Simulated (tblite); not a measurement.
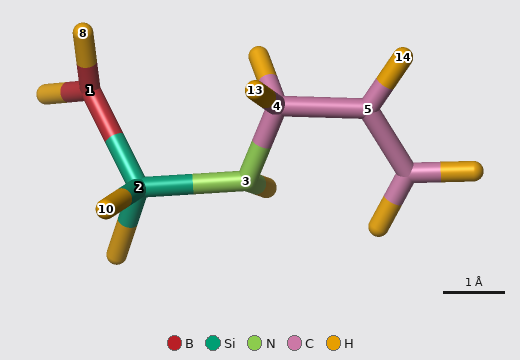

Fig. 1: The input geometry (stick view, seen at a tilt; atoms are numbered from 1 in the order of the input).

Geometry relaxation, with input and output: C₃H₁₀BNSi

- system: C₃H₁₀BNSi, SMILES B[SiH2]NCC=C
- method: GFN2-xTB geometry optimisation, gas phase (tblite 0.8.0)

It belongs to a series of runs on one base structure; here: H on N replaced by allyl.

Log
```
step      E/eV     max force
  0    -471.67312    1.769
  1    -471.82186    1.396
  2    -471.90576    0.935
  3    -471.98274    0.738
  4    -472.07189    0.614
  5    -472.10039    0.630
  6    -472.15287    0.386
  7    -472.17033    0.356
  8    -472.18617    0.211
  9    -472.19343    0.207
 10    -472.20193    0.270
 11    -472.20794    0.251
 12    -472.21173    0.120
 13    -472.21363    0.089
 14    -472.21488    0.112
 15    -472.21610    0.136
 16    -472.21712    0.091
 17    -472.21785    0.072
 18    -472.21853    0.078
 19    -472.21937    0.101
 20    -472.22048    0.112
 21    -472.22177    0.097
 22    -472.22294    0.091
 23    -472.22386    0.074
 24    -472.22470    0.079
 25    -472.22568    0.086
 26    -472.22694    0.105
 27    -472.22852    0.111
 28    -472.23009    0.108
 29    -472.23132    0.098
 30    -472.23223    0.085
 31    -472.23301    0.075
 32    -472.23372    0.084
 33    -472.23429    0.064
 34    -472.23468    0.047
 35    -472.23497    0.039
 36    -472.23525    0.059
 37    -472.23556    0.068
 38    -472.23591    0.054
 39    -472.23627    0.062
 40    -472.23667    0.064
 41    -472.23710    0.065
 42    -472.23756    0.064
 43    -472.23801    0.054
 44    -472.23846    0.067
 45    -472.23900    0.071
 46    -472.23968    0.091
 47    -472.24045    0.079
 48    -472.24114    0.065
 49    -472.24174    0.070
 50    -472.24245    0.095
 51    -472.24339    0.120
 52    -472.24443    0.098
 53    -472.24521    0.073
 54    -472.24565    0.053
 55    -472.24602    0.084
 56    -472.24653    0.098
 57    -472.24739    0.082
 58    -472.24783    0.052
 59    -472.24808    0.039
 60    -472.24826    0.040
 61    -472.24854    0.061
 62    -472.24896    0.072
 63    -472.24939    0.059
 64    -472.24961    0.026
 65    -472.24970    0.020
 66    -472.24976    0.021
 67    -472.24985    0.031
 68    -472.24997    0.031
 69    -472.25010    0.031
 70    -472.25020    0.030
 71    -472.25032    0.023
 72    -472.25045    0.023
 73    -472.25056    0.024
 74    -472.25065    0.021
 75    -472.25072    0.021
 76    -472.25082    0.022
 77    -472.25092    0.029
 78    -472.25104    0.031
 79    -472.25114    0.026
 80    -472.25127    0.029
 81    -472.25144    0.035
 82    -472.25162    0.035
 83    -472.25179    0.030
 84    -472.25191    0.024
 85    -472.25202    0.020
 86    -472.25212    0.021
 87    -472.25221    0.022
 88    -472.25228    0.018
 89    -472.25233    0.020
 90    -472.25236    0.014
 91    -472.25239    0.012
 92    -472.25243    0.016
 93    -472.25248    0.019
 94    -472.25254    0.021
 95    -472.25259    0.013
 96    -472.25262    0.015
 97    -472.25265    0.019
 98    -472.25270    0.022
 99    -472.25276    0.020
100    -472.25280    0.014
101    -472.25283    0.015
102    -472.25285    0.015
103    -472.25289    0.019
104    -472.25294    0.018
105    -472.25300    0.020
106    -472.25306    0.020
107    -472.25313    0.020
108    -472.25323    0.027
109    -472.25338    0.033
110    -472.25359    0.030
111    -472.25377    0.026
112    -472.25389    0.022
113    -472.25398    0.026
114    -472.25410    0.030
115    -472.25429    0.034
116    -472.25472    0.054
117    -472.25517    0.061
118    -472.25590    0.070
119    -472.25675    0.070
120    -472.25507    0.307
121    -472.25764    0.045
122    -472.25791    0.035
123    -472.25829    0.123
124    -472.25860    0.088
125    -472.25908    0.029
126    -472.26013    0.096
127    -472.25981    0.305
128    -472.26155    0.061
129    -472.26231    0.057
130    -472.26100    0.408
131    -472.26369    0.048
132    -472.26452    0.058
133    -472.26504    0.378
134    -472.26693    0.077
135    -472.26826    0.083
136    -472.27043    0.375
137    -472.27340    0.133
138    -472.27825    0.128
139    -472.28196    0.379
140    -472.28927    0.138
141    -472.29693    0.224
142    -472.30140    0.277
143    -472.30275    0.218
144    -472.30387    0.507
145    -472.29771    0.810
146    -472.30783    0.173
147    -472.30614    0.289
148    -472.31172    0.081
149    -472.31240    0.114
150    -472.31388    0.125
151    -472.31521    0.141
152    -472.31629    0.094
153    -472.31740    0.082
154    -472.31978    0.137
155    -472.32246    0.144
156    -472.32534    0.118
157    -472.32738    0.226
158    -472.33019    0.196
159    -472.33270    0.185
160    -472.33668    0.137
161    -472.33816    0.101
162    -472.34039    0.137
163    -472.34132    0.189
164    -472.34317    0.196
165    -472.34494    0.109
166    -472.34664    0.084
167    -472.34981    0.212
168    -472.35129    0.079
169    -472.35258    0.069
170    -472.35390    0.091
171    -472.35443    0.066
172    -472.35488    0.069
173    -472.35544    0.062
174    -472.35590    0.048
175    -472.35627    0.050
176    -472.35662    0.058
177    -472.35703    0.064
178    -472.35748    0.053
179    -472.35795    0.052
180    -472.35829    0.033
181    -472.35845    0.073
182    -472.35861    0.030
183    -472.35869    0.019
184    -472.35876    0.013
185    -472.35879    0.014
186    -472.35885    0.018
187    -472.35891    0.021
188    -472.35898    0.025
189    -472.35907    0.024
190    -472.35917    0.025
191    -472.35928    0.025
192    -472.35941    0.030
193    -472.35954    0.036
194    -472.35970    0.045
195    -472.35993    0.052
196    -472.36039    0.060
197    -472.36104    0.087
198    -472.36178    0.092
199    -472.35801    0.371
200    -472.36184    0.171
201    -472.36110    0.121
202    -472.36318    0.066
203    -472.36374    0.039
204    -472.36400    0.087
205    -472.36441    0.077
206    -472.36516    0.064
207    -472.36547    0.053
208    -472.36622    0.071
209    -472.36678    0.044
210    -472.36686    0.116
211    -472.36735    0.039
212    -472.36756    0.035
213    -472.36780    0.039
214    -472.36789    0.043
215    -472.36801    0.035
216    -472.36807    0.023
217    -472.36815    0.018
218    -472.36823    0.018
219    -472.36834    0.020
220    -472.36847    0.023
221    -472.36862    0.028
222    -472.36877    0.023
223    -472.36883    0.053
224    -472.36893    0.022
225    -472.36898    0.015
226    -472.36906    0.017
227    -472.36911    0.019
228    -472.36918    0.016
229    -472.36922    0.014
230    -472.36925    0.014
231    -472.36929    0.013
232    -472.36933    0.021
233    -472.36934    0.030
234    -472.36938    0.012
235    -472.36940    0.016
236    -472.36944    0.012
237    -472.36946    0.009
```

Trajectory as extended XYZ (Å, eV, eV/Å), 7 of the 238 frames kept, from step=0 to step=237
```
16
Properties=species:S:1:pos:R:3:forces:R:3 step=0 energy=-471.67312
B     2.5657   -1.0007    0.2332    1.0020   0.0310   1.0110
Si    1.7331    0.6845   -0.2375   -0.2950  -0.3150  -0.8910
N    -0.0328    0.5390   -0.2200    1.3140   0.0970  -1.1810
C    -0.5490   -0.0833    0.9619   -0.2900  -1.4810  -0.1040
C    -2.0330   -0.1380    0.8422   -0.9960   0.8110  -0.8880
C    -2.6862    0.3417   -0.2278   -0.0760  -0.6320   1.3270
H     3.3072   -1.5283   -0.5117   -0.3130  -0.2240   0.1490
H     2.6730   -1.2557    1.4019   -0.1520  -0.2670  -0.6440
H     2.1169    0.9537   -1.6421   -0.3060   0.2970  -0.0010
H     2.2414    1.8013    0.5424   -0.1950   0.3310   0.2480
H    -0.3349   -0.0165   -1.0640    0.2670   0.8290   1.2010
H    -0.2168   -1.1712    0.9298   -0.1060   0.6050   0.7380
H    -0.2087    0.3825    1.9177   -0.1830  -0.2050  -0.8610
H    -2.6147   -0.5819    1.6352    0.1810  -0.0620   0.1820
H    -3.7643    0.2797   -0.2452    0.0780   0.0060  -0.1580
H    -2.2045    0.8020   -1.0598    0.0700   0.1790  -0.1270
16
Properties=species:S:1:pos:R:3:forces:R:3 step=40 energy=-472.23667
B     2.8159   -0.9646    0.2931   -0.0100   0.0170  -0.0080
Si    1.8244    0.6409   -0.2749    0.0160  -0.0310  -0.0290
N     0.1088    0.3321   -0.3117    0.0010   0.0210  -0.0110
C    -0.5671   -0.1512    0.8661    0.0290  -0.0070  -0.0050
C    -2.0648   -0.1090    0.7957    0.0200  -0.0240  -0.0140
C    -2.7842    0.4175   -0.1766    0.0180  -0.0010  -0.0080
H     3.4080   -1.6483   -0.4523   -0.0090   0.0260   0.0140
H     2.7553   -1.3456    1.4015    0.0080   0.0050  -0.0280
H     2.0503    1.1458   -1.6398   -0.0100  -0.0160   0.0110
H     1.9490    1.8008    0.6292   -0.0070   0.0250   0.0140
H    -0.2561   -0.1041   -1.1462   -0.0170  -0.0180   0.0090
H    -0.2733   -1.1881    1.1073   -0.0350  -0.0380   0.0380
H    -0.2362    0.4712    1.7048   -0.0220  -0.0090   0.0240
H    -2.5507   -0.5825    1.6399    0.0040   0.0120   0.0120
H    -3.8605    0.3924   -0.1584    0.0080   0.0190  -0.0080
H    -2.3264    0.9017   -1.0217    0.0060   0.0180  -0.0110
16
Properties=species:S:1:pos:R:3:forces:R:3 step=79 energy=-472.25114
B     2.9326   -0.8614    0.2580   -0.0060  -0.0190   0.0070
Si    1.7527    0.6127   -0.2870    0.0130   0.0000   0.0080
N     0.0911    0.0995   -0.2861   -0.0080   0.0090   0.0000
C    -0.6172   -0.2723    0.9095    0.0010  -0.0130   0.0060
C    -2.1021   -0.0775    0.7994    0.0030   0.0060   0.0110
C    -2.7065    0.5637   -0.1821   -0.0150  -0.0160  -0.0120
H     3.5996   -1.4551   -0.4997    0.0080   0.0120  -0.0010
H     2.9129   -1.2737    1.3553    0.0100   0.0000   0.0060
H     1.8804    1.1174   -1.6646    0.0110   0.0040  -0.0060
H     1.7531    1.7930    0.6018   -0.0040   0.0010  -0.0170
H    -0.2373   -0.4287   -1.0812   -0.0020   0.0060   0.0000
H    -0.4314   -1.3226    1.1957    0.0100  -0.0190  -0.0030
H    -0.2398    0.3486    1.7290   -0.0070   0.0040  -0.0060
H    -2.6709   -0.5151    1.6102    0.0020   0.0030  -0.0010
H    -3.7771    0.6662   -0.2174   -0.0160   0.0210  -0.0010
H    -2.1478    1.0141   -0.9849   -0.0010  -0.0010   0.0080
16
Properties=species:S:1:pos:R:3:forces:R:3 step=118 energy=-472.25590
B     2.9670   -0.8097    0.3279    0.0190  -0.0420   0.0040
Si    1.7321    0.5718   -0.3307    0.0130   0.0580   0.0090
N     0.0755    0.0538   -0.3212   -0.0060   0.0200  -0.0280
C    -0.6294   -0.3566    0.8626   -0.0190   0.0040  -0.0100
C    -2.1025   -0.0620    0.8184   -0.0130   0.0200   0.0000
C    -2.7150    0.6230   -0.1286   -0.0010  -0.0040  -0.0080
H     3.8304   -1.2657   -0.3227   -0.0430   0.0420   0.0330
H     2.8281   -1.2766    1.3956    0.0110   0.0030  -0.0210
H     1.8752    0.9897   -1.7372   -0.0030  -0.0090   0.0160
H     1.7406    1.8164    0.4782   -0.0040  -0.0590  -0.0380
H    -0.2971   -0.3912   -1.1462    0.0040   0.0010   0.0120
H    -0.5100   -1.4381    1.0581    0.0230   0.0260   0.0360
H    -0.1960    0.1781    1.7154   -0.0030  -0.0470  -0.0250
H    -2.6554   -0.4679    1.6568   -0.0080   0.0040  -0.0230
H    -3.7776    0.7983   -0.1117    0.0150  -0.0080   0.0260
H    -2.1736    1.0455   -0.9584    0.0170  -0.0080   0.0170
16
Properties=species:S:1:pos:R:3:forces:R:3 step=158 energy=-472.33019
B     2.8980   -0.3904    0.5642    0.0610   0.0300  -0.0220
Si    1.4865    0.4056   -0.5346    0.0240   0.0130  -0.0380
N     0.0506   -0.5520   -0.4404   -0.1240  -0.1310  -0.0760
C    -0.6961   -0.7916    0.7658    0.0920   0.0210  -0.0180
C    -1.9585    0.0092    0.8882   -0.0360  -0.0740   0.0450
C    -2.3282    0.9892    0.0880   -0.1110   0.0500   0.0030
H     3.9645    0.0931    0.6534   -0.1110  -0.0040  -0.0150
H     2.7462   -1.4137    1.1088    0.0040  -0.0140   0.0640
H     1.7600    0.3381   -1.9841    0.0030   0.0150  -0.0080
H     1.2300    1.8475   -0.2705    0.0000  -0.0110   0.0040
H    -0.5617   -0.6203   -1.2420    0.1270   0.0340   0.0190
H    -0.9606   -1.8577    0.8465   -0.0280  -0.0280  -0.0930
H    -0.0517   -0.5707    1.6202    0.0430   0.0390   0.0810
H    -2.5996   -0.3055    1.7001   -0.0200   0.0320   0.0730
H    -3.2628    1.5043    0.2287   -0.0160   0.0260   0.0040
H    -1.7243    1.3237   -0.7363    0.0920   0.0020  -0.0220
16
Properties=species:S:1:pos:R:3:forces:R:3 step=198 energy=-472.36178
B     2.6923   -0.2101    0.7262    0.0120  -0.0020   0.0210
Si    1.4244    0.3356   -0.6577   -0.0490   0.0770  -0.0100
N     0.0183   -0.6748   -0.6031    0.0290   0.0040   0.0010
C    -0.7061   -0.9498    0.6102   -0.0050  -0.0210  -0.0390
C    -1.8109    0.0147    0.9472   -0.0190  -0.0350   0.0150
C    -2.1407    1.0840    0.2490   -0.0160  -0.0020  -0.0450
H     3.5453    0.5140    1.0746   -0.0160  -0.0500  -0.0120
H     2.6556   -1.2657    1.2326    0.0180   0.0310   0.0080
H     1.8748    0.1371   -2.0488    0.0000  -0.0150  -0.0070
H     1.0932    1.7888   -0.5972   -0.0060  -0.0440  -0.0150
H    -0.5977   -0.6906   -1.4034    0.0320   0.0150   0.0310
H    -1.1358   -1.9630    0.5518   -0.0400   0.0540   0.0040
H     0.0108   -0.9585    1.4392   -0.0090   0.0190  -0.0010
H    -2.3629   -0.2407    1.8424    0.0180  -0.0240   0.0390
H    -2.9512    1.7296    0.5443    0.0230  -0.0220   0.0030
H    -1.6171    1.3583   -0.6512    0.0270   0.0130   0.0060
16
Properties=species:S:1:pos:R:3:forces:R:3 step=237 energy=-472.36946
B     2.7392   -0.2165    0.7022   -0.0070   0.0000  -0.0050
Si    1.4164    0.3579   -0.6169    0.0020  -0.0030   0.0000
N     0.0248   -0.6732   -0.5893    0.0020   0.0010  -0.0040
C    -0.7311   -0.9688    0.5992    0.0010   0.0000  -0.0020
C    -1.8237    0.0063    0.9434    0.0010  -0.0030  -0.0020
C    -2.1467    1.0730    0.2381    0.0040   0.0000   0.0040
H     3.8112    0.2521    0.6992    0.0040   0.0020   0.0010
H     2.5297   -1.0252    1.5216    0.0000   0.0000   0.0040
H     1.8148    0.2261   -2.0320    0.0000  -0.0030   0.0000
H     1.0851    1.8033   -0.4705    0.0010   0.0010  -0.0020
H    -0.5743   -0.6697   -1.4018    0.0000  -0.0010   0.0010
H    -1.1879   -1.9655    0.5004    0.0000  -0.0010   0.0010
H    -0.0355   -1.0172    1.4430   -0.0010   0.0020   0.0010
H    -2.3652   -0.2422    1.8475   -0.0020  -0.0010  -0.0030
H    -2.9455    1.7310    0.5346   -0.0040  -0.0010   0.0010
H    -1.6188    1.3376   -0.6628    0.0000   0.0050   0.0040
```

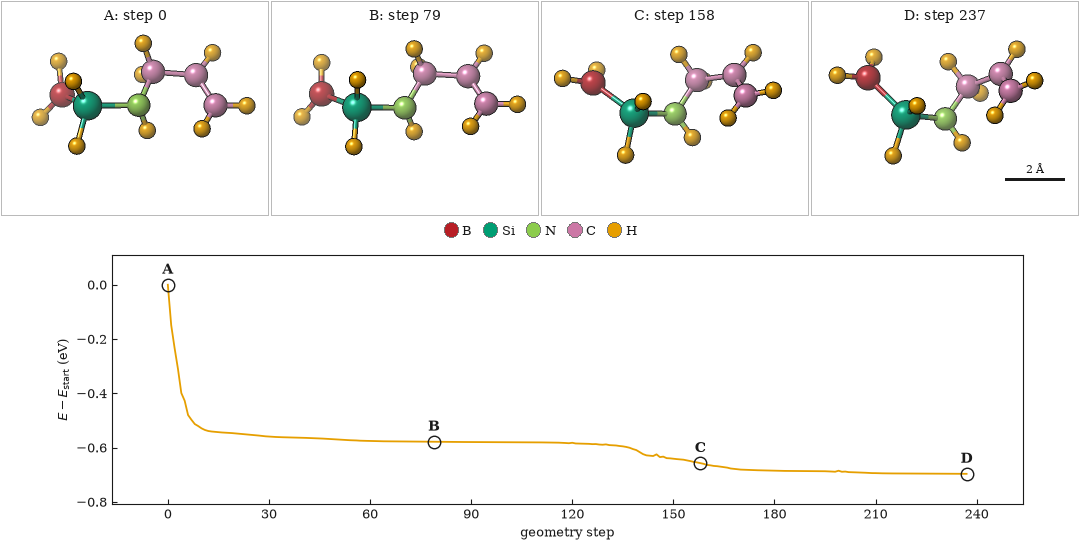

Fig. 2: Frames of the relaxation (ball-and-stick view, seen at a tilt) above the curves, on which the letters mark them (steps are counted from 0).

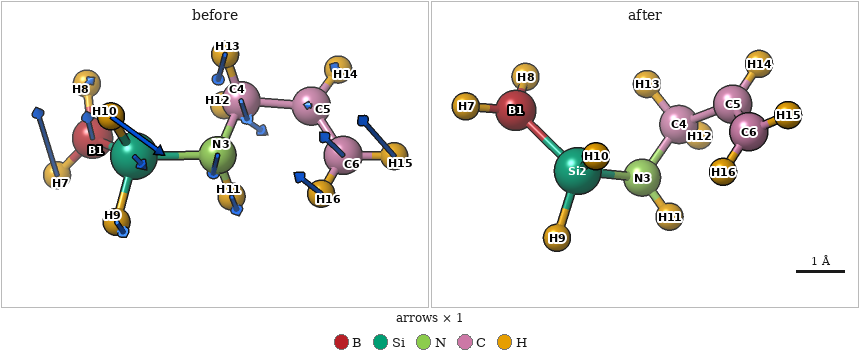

Fig. 3: Before (left) and after (right) the relaxation, at one scale (ball-and-stick view, seen at a tilt). The blue arrows give the displacements, at true length. The energy falls by 0.696 eV in 237 geometry steps. Largest force component: 1.5 eV/Å at the start, 0.007 eV/Å at the end. The atom that moves furthest after the best rigid fit is H7 (2.29 Å). Largest moves by element: H 2.29 Å, N 1.23 Å, C 1.04 Å, B 0.96 Å, Si 0.50 Å. Among the contacts that change: N3–H11 1.055 → 1.009 Å, Si2–N3 1.772 → 1.732 Å, C4–H12 1.138 → 1.101 Å, Si2–H10 1.454 → 1.490 Å. Among the angles that change: Si2–N3–C4 113.8° → 123.9°, B1–Si2–H9 106.1° → 116.0°, Si2–N3–H11 108.7° → 117.5°. (Atoms are counted from 1 in the order of the input.)

This output came from the following input.

Input file
```
{"job": {"kind": "relax", "xc": "GFN2-xTB", "basis": "xTB"}, "charge": 0, "multiplicity": 1}
B      2.565700    -1.000700     0.233200
Si     1.733100     0.684500    -0.237500
N     -0.032800     0.539000    -0.220000
C     -0.549000    -0.083300     0.961900
C     -2.033000    -0.138000     0.842200
C     -2.686200     0.341700    -0.227800
H      3.307200    -1.528300    -0.511700
H      2.673000    -1.255700     1.401900
H      2.116900     0.953700    -1.642100
H      2.241400     1.801300     0.542400
H     -0.334900    -0.016500    -1.064000
H     -0.216800    -1.171200     0.929800
H     -0.208700     0.382500     1.917700
H     -2.614700    -0.581900     1.635200
H     -3.764300     0.279700    -0.245200
H     -2.204500     0.802000    -1.059800
```

The first line tells a small driver script what to run in tblite; the rest is the geometry in Å.

Command:
```bash
OMP_NUM_THREADS=1 python <driver script> task.json out
```

Summary

| quantity | value |
| --- | --- |
| outcome | converged |
| total energy | −472.3695 eV |
| hardware | 1 CPU thread, shared host |
| wall time | 1.4 s |
| peak memory | 0.18 GiB |

Hardware used: one thread of Arm Neoverse V1. The machine was shared with other jobs.
